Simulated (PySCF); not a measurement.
## Single-point calculation, with input and output: RaN$_{2}$H$_{4}$

- system: RaN$_{2}$H$_{4}$ (Ra(NH2)2)
- method: RKS TPSS, Ra CRENBL with ECP78, N def2-SVP, H def2-SVP; non-relativistic Hamiltonian with a scalar-relativistic core potential; density fitting (PySCF 2.14.0)

It belongs to a series of runs on one base structure; here: conv = 0.001.

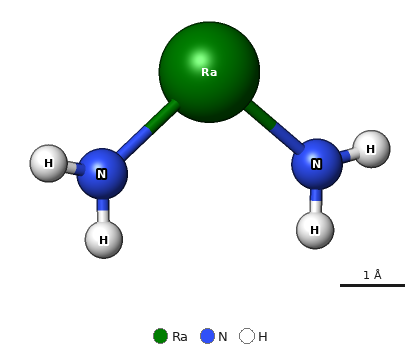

Figure 1. The input geometry (ball-and-stick view, seen at a tilt). Sticks mark near contacts. Bond lengths as drawn: H–N 1.03 Å and N–Ra 2.51 Å.

The input
```python
mol = gto.M(atom='''
Ra    -0.02627     1.34762     0.00087
N      0.07366    -0.17212     1.99739
H      0.13035     0.03118     3.00744
H      0.08419    -1.20327     1.96462
N     -0.07123    -0.17073    -1.99738
H     -0.05929    -1.20181    -1.96460
H     -0.11238     0.03121    -3.00834''',
    basis={'Ra': 'CRENBL', 'N': 'def2-SVP', 'H': 'def2-SVP'},
    ecp={'Ra': 'CRENBL'},
    charge=0, spin=0)
mf = dft.RKS(mol, xc='TPSS')
mf.grids.atom_grid = (50, 194)  # f atoms: at least (60, 302), unpruned
mf = mf.density_fit()  # Ra AutoAux, N def2-universal-JKFIT, H def2-universal-JKFIT
mf.conv_tol = 0.001; mf.max_cycle = 55
mf.kernel(dm0)
```

The script is an equivalent of the set-up of the self-consistent field. The run itself was carried out by a driver, which started from the orbitals of the step before it where there was one and computed the further properties.

Launched with:
```bash
OMP_NUM_THREADS=2 python <driver script>
```

What the program printed
```
init E= -141.97699863404
  HOMO = -0.0705692267215676  LUMO = -0.0660845201892671  gap/eV = 0.12204
cycle= 1 E= -131.035755122673  delta_E= 10.9  |g|= 3.41  |ddm|= 27.9
  HOMO = -0.50348487040221  LUMO = -0.501875324654715  gap/eV = 0.04380
cycle= 2 E= -116.767332961951  delta_E= 14.3  |g|= 5.76  |ddm|= 30.3
  HOMO = -0.410600420124055  LUMO = -0.140758473129768  gap/eV = 7.34277
cycle= 3 E= -135.327082870009  delta_E= -18.6  |g|= 1.51  |ddm|= 9.83
  HOMO = -0.141545858517398  LUMO = -0.0256103032008888  gap/eV = 3.15477
cycle= 4 E= -135.83069960308  delta_E= -0.504  |g|= 0.522  |ddm|= 4.05
  HOMO = -0.124304581742091  LUMO = -0.0534040327070464  gap/eV = 1.92930
cycle= 5 E= -135.919805448691  delta_E= -0.0891  |g|= 0.266  |ddm|= 2.44
  HOMO = -0.11442038176299  LUMO = -0.0595919625592263  gap/eV = 1.49196
cycle= 6 E= -135.9219968199  delta_E= -0.00219  |g|= 0.251  |ddm|= 0.799
  HOMO = -0.126887673643817  LUMO = -0.061541977990931  gap/eV = 1.77815
cycle= 7 E= -135.93808585557  delta_E= -0.0161  |g|= 0.0233  |ddm|= 0.447
  HOMO = -0.128463581371107  LUMO = -0.0615415737474869  gap/eV = 1.82104
cycle= 8 E= -135.938251911185  delta_E= -0.000166  |g|= 0.00329  |ddm|= 0.0665
  HOMO = -0.128027523473885  LUMO = -0.0615957955107334  gap/eV = 1.80770
```

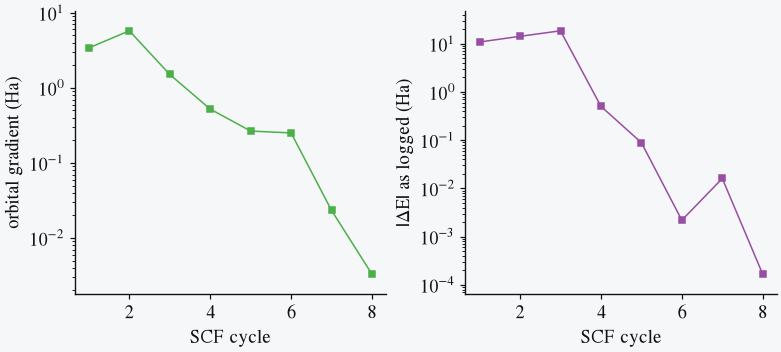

Figure 2. Convergence of the self-consistent field: orbital gradient and size of the energy change against the SCF cycle. The residual falls almost steadily, with no more than small rises.

```
Extra cycle  E= -135.938242920284  delta_E= 8.99e-06  |g|= 0.00667  |ddm|= 0.027
converged SCF energy = -135.938242920284
```

Key numbers

| quantity | value |
| --- | --- |
| outcome | converged |
| total energy | −135.938243 hartree |
| HOMO | −3.48 eV |
| LUMO | −1.68 eV |
| largest force (length of the vector) | 0.035 eV/Å |
| dipole moment | 5.70 D |
| hardware | 2 threads of Intel Xeon (Granite Rapids), 64 GiB of memory available, shared host |
| wall time | 2.7 s (CPU time 5.5 s) |
| peak memory | 2.1 GiB |

Notes

Settings noted for this run: conv = 0.001. These settings are looser than, or depart from, a standard set-up, so the numbers are not reference values for this system.
